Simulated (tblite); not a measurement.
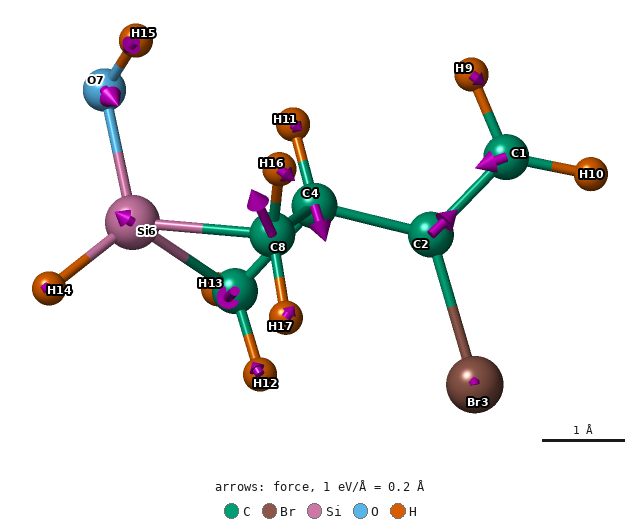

Starting geometry of C5H9BrOSi with the computed forces as purple arrows. Style: ball-and-stick. Shown at a tilt.

Computed with GFN2-xTB geometry optimisation, gas phase in tblite 0.8.0. 

### Is this structure relaxed? If not, where do the atoms go?

It isn't relaxed: the largest force vector, on a C atom, is 3.90 eV/Å. The final displacements have little in common with the starting forces (cosine between the two patterns 0.18). After 146 geometry steps the energy has fallen by 1.718 eV. An H atom moves most after the best rigid fit: 1.92 Å. By element the largest moves are H 1.92 Å, O 1.89 Å, Br 1.00 Å, C 0.84 Å, Si 0.56 Å. Near-neighbour distances that change, for instance: Br–Si 4.667 → 3.490 Å, C–C 2.063 → 2.365 Å, O–Si 1.705 → 1.626 Å, C–Si 1.858 → 1.915 Å. Among the angles between lasting bonds that change: O–Si–H 119.2° → 101.5°, C–C–C 85.6° → 99.5°, Si–O–H 110.2° → 122.4°. Among other motions, torsion angles change about O–Si by about 75°, C–C by about 60°, C–Si by about 50°. The run took 2.2 s on 1 thread of Arm Neoverse N1 (shared host).
